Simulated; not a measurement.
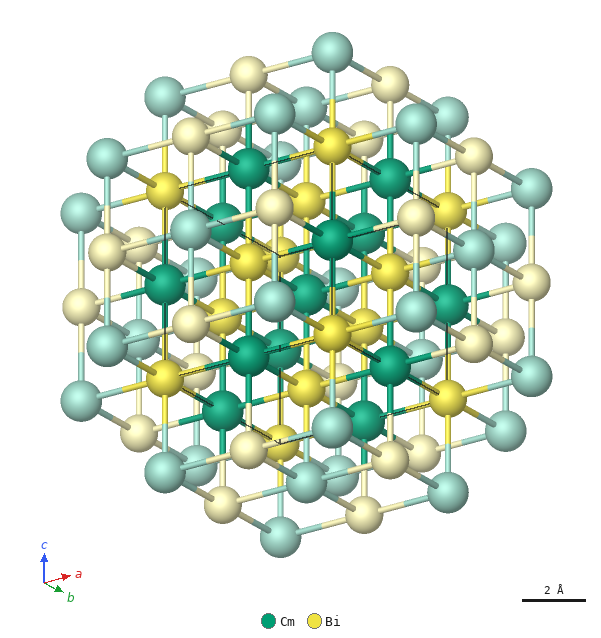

Structure drawing (ball-and-stick), viewed from a general direction. The conventional unit cell is drawn as a box. Atoms of adjacent cells appear where they bond to atoms in the box, in fainter colours. Cell: a = 6.459 Å, b = 6.459 Å, c = 6.459 Å, α = 90.00°, β = 90.00°, γ = 90.00°.

Give a description of the structure.

- Composition: CmBi.
- It belongs to space group Fm-3m (No. 225) and has a face-centred cubic lattice.
- Its structure type: rock salt (NaCl type).
- Atoms per cell: 8 (4 Cm, 4 Bi).
- Cm is linked to six Bi in an octahedral arrangement at about 3.2 Å. Bi is linked to six Cm in an octahedral arrangement at about 3.2 Å.
- The bonds build a three-dimensional framework.

The structure was taken from a structure type known for this compound. Earlier steps of the study may have refined or changed the cell and positions. An electronic-structure calculation with the program was run on it.

Timing: a run of the PBE single point with spin-orbit coupling behind this (2 atoms in its input) took 96 s of wall time on 2 threads (processor not recorded). The program was a development build.
